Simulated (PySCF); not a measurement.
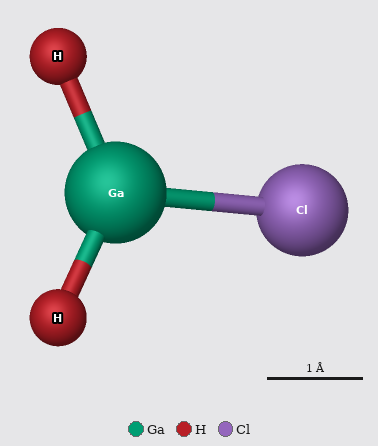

*The input geometry (ball-and-stick view, seen at a tilt). Sticks mark near contacts.*

**Frequency calculation of GaH₂Cl**

System: GaH₂Cl.
Method: RKS PBE0-D4/def2-TZVP, density fitting (PySCF 2.14.0).

The geometry comes from this level: PBE0-D4/def2-TZVP.

The input
```python
import json, numpy as np
from pyscf import gto, scf, dft, mp, cc
EV, BOHR = 27.211386245988, 0.529177210903
mol = gto.M(atom="""
Ga -0.492765 0.215858 0.680241
H 0.319327 1.501000 1.010108
H -1.824651 0.056891 -0.107616
Cl 0.351833 -1.614042 1.424708
""", basis="def2-tzvp", charge=0, spin=0, max_memory=8670, verbose=0)
def mean_field(mol, dm=None):
    mf = dft.RKS(mol, xc="pbe0").density_fit()
    mf.conv_tol = 1e-9; mf.grids.level = 4
    mf.kernel(dm0=dm)
    if not mf.converged: mf = mf.newton().run(mf.mo_coeff, mf.mo_occ)
    assert mf.converged
    return mf
def d4(mol):
    from pyscf.dispersion.dftd4 import DFTD4Dispersion
    real = gto.M(atom=[(mol.atom_pure_symbol(i), mol.atom_coord(i)) for i in range(4)], unit='B', charge=mol.charge, spin=None, basis='def2-svp', verbose=0)
    r = DFTD4Dispersion(real, xc="pbe0", atm=True).get_dispersion(grad=True); return r["energy"], r["gradient"]
def energy_and_gradient(mol, dm=None):
    mf = mean_field(mol, dm); e, g = d4(mol)
    return mf, (mf.e_tot + e) * EV, (mf.nuc_grad_method().kernel()[:4] + g) * EV / BOHR
out = {}
from pyscf.hessian import thermo
mf = mean_field(mol); n = mol.natm; h = mf.Hessian().kernel(); x0 = mol.atom_coords()
for i in range(n):
    for a in range(3):
        g = []
        for s in (1, -1):
            x = x0.copy(); x[i, a] += s * 0.005; g.append(d4(mol.set_geom_(x, unit='B', inplace=False))[1])
        h[i, :, a, :] += (g[0] - g[1]) / 0.01
for i in range(n): h[i, i] -= h[i].sum(0)  # translational sum rule: the analytic Hessian lacks the grid's response
w = thermo.harmonic_analysis(mol, h, imaginary_freq=False)['freq_wavenumber']; r = w[w > 0] * 1.239842e-4; T = [298.15, 498.15, 698.15, 898.15]
print("Vibrations: " + " ".join(f"{a:.2f}" for a in w) + f" cm⁻¹, zero-point energy {r.sum() / 2:.6f} eV")
A = [r.sum() / 2 + 8.617333e-5 * t * np.log(1 - np.exp(-r / 8.617333e-5 / t)).sum() for t in T]
out.update(energy=(mf.e_tot + d4(mol)[0]) * EV, converged=True, hessian=(h.transpose(0, 2, 1, 3).reshape(3 * n, -1) * EV / BOHR**2).round(5).tolist(), temperatures=T, free_energy=A)
out['s2'] = mf.spin_square()[0]; out['nelec'] = mol.nelec
print(f"Total energy {out['energy']:.6f} eV, <S^2> {out['s2']:.4f}")
json.dump(out, open("out.json", "w"), default=float)
```

Machine: 4 threads of Arm Neoverse V2, 23 GiB of memory available, shared host.

Command:
```bash
OMP_NUM_THREADS=4 python run.py
```

Log
```
Vibrations: 416.62 496.95 614.71 731.71 2020.53 2031.41 cm⁻¹, zero-point energy 0.391291 eV
Total energy -64923.691715 eV, <S^2> 0.0000
```

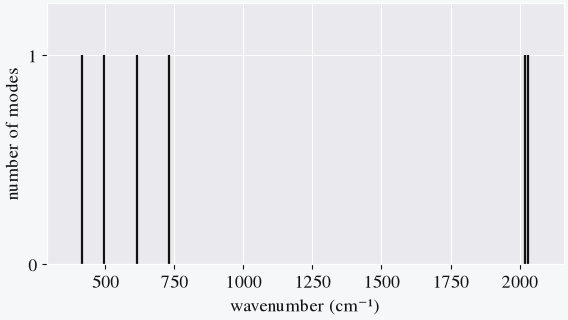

*Harmonic vibrational wavenumbers from the force constants; neighbouring modes closer than 7 cm⁻¹ are counted in one stick.*

6 modes from 417 to 2031 cm⁻¹, none imaginary.

Results in brief

```json
{"quantity": "outcome", "value": "converged"}
{"quantity": "total energy", "value": "−64923.6917 eV"}
{"quantity": "wall time", "value": "28 s (CPU time 95 s)"}
{"quantity": "peak memory", "value": "1.3 GiB"}
```
